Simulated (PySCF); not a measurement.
C₄H₈NPSi (SMILES Cn1ccpc1[SiH3])

Input file:

```
{"job": {"kind": "uv", "xc": "CAM-B3LYP", "basis": "def2-SVPD", "nstates": 8, "ntriplets": 3}, "charge": 0, "multiplicity": 1}
C     -0.246095     1.309432    -0.971420
N      0.461857     0.280660    -0.259045
C      1.803763     0.128740    -0.323090
C      2.269967    -0.922826     0.408617
P      0.964481    -1.766932     1.220845
C     -0.160672    -0.643540     0.520424
Si    -2.016054    -0.681646     0.779768
H     -0.899588     0.870343    -1.728438
H      0.467747     1.969840    -1.461449
H     -0.859924     1.895962    -0.285977
H      2.386677     0.812823    -0.916126
H      3.307075    -1.196883     0.474504
H     -2.694855    -0.824974    -0.516452
H     -2.325152    -1.806104     1.652662
H     -2.463641     0.583095     1.383266
```

Run with:

```sh
OMP_NUM_THREADS=1 python probes_run.py task.json out
```

Geometry: GFN2-xTB.

Computed with CAM-B3LYP/def2-SVPD, SCF density, gas phase (PySCF).

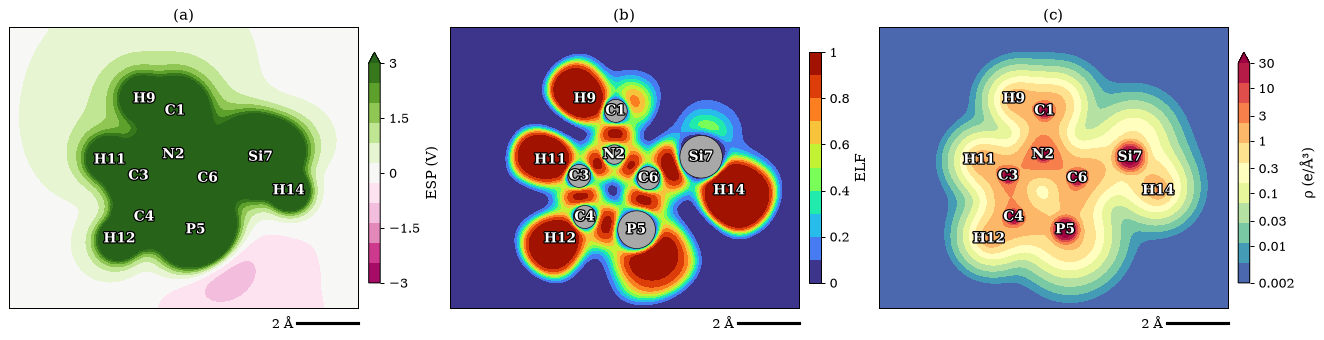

Figure 1. (a) electrostatic potential; (b) electron localisation function; (c) electron density on the plane of atoms C6, Si7 and H14. Grey discs cover the atomic cores in the ELF map.

**What do the fields say about this system?**

The plane passes through C, N, P, Si and H nuclei.
C–N (1.35 Å): ρ at the midpoint is about 2.4 e/Å³; the ELF peaks at about 0.95 between the atoms: localised, covalent bonding.
C–C (1.36 Å): the density is about 2.2 e/Å³ at the midpoint; the ELF peaks at about 0.95 between the atoms; a covalent bond.
C–P (1.74 Å): ρ is about 1.3 e/Å³ halfway; the ELF peaks at about 0.95 between the atoms (a covalent bond).
C–Si (1.87 Å): the density is about 0.95 e/Å³ at the midpoint; the ELF peaks at about 0.95 between the atoms (a covalent bond).
C–H (1.07 Å): ρ at the midpoint is about 2 e/Å³; the ELF climbs to about 1 towards the hydrogen, as it does in any bond to H (an ordinary covalent bond to hydrogen).
The ELF also peaks beside P5, away from the bonds: lone-pair regions.
In this plane, outside the dense part of the molecule, the potential is most negative (−1.1 V) near P5.

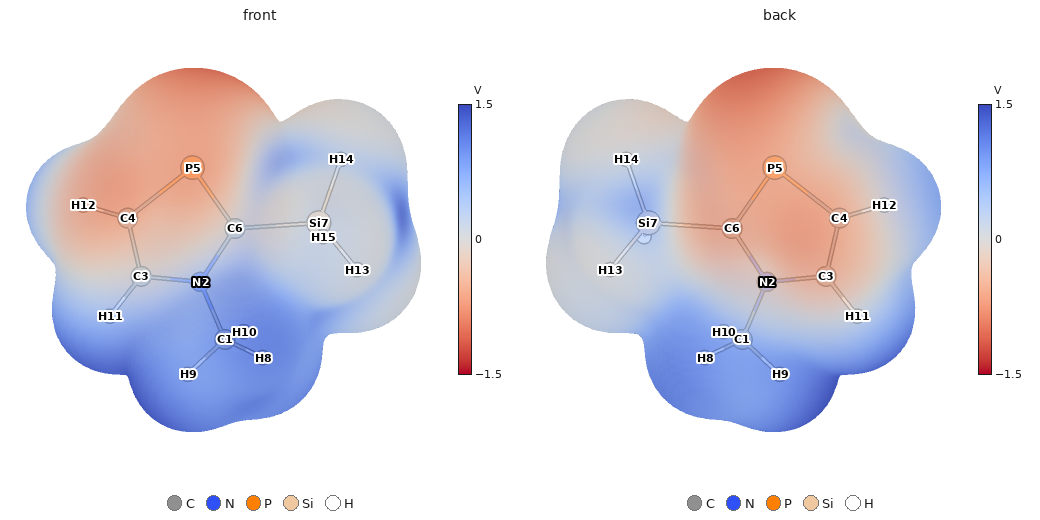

Figure 2. The molecular electrostatic potential painted on the density surface at 0.002 e/bohr³, seen from the front and from behind; red is negative and blue positive.

**Where is the surface potential most negative and most positive?**

The most negative region (about −1.0 V) lies over P5, the most positive (about +1.4 V) over H9 and H11.

Time and hardware: the TDDFT CAM-B3LYP/def2-SVPD run behind this (15 atoms in its input) took 50 s (wall time) on one thread of Arm Neoverse V1, with a peak memory of 0.97 GiB. The host was shared with other jobs.
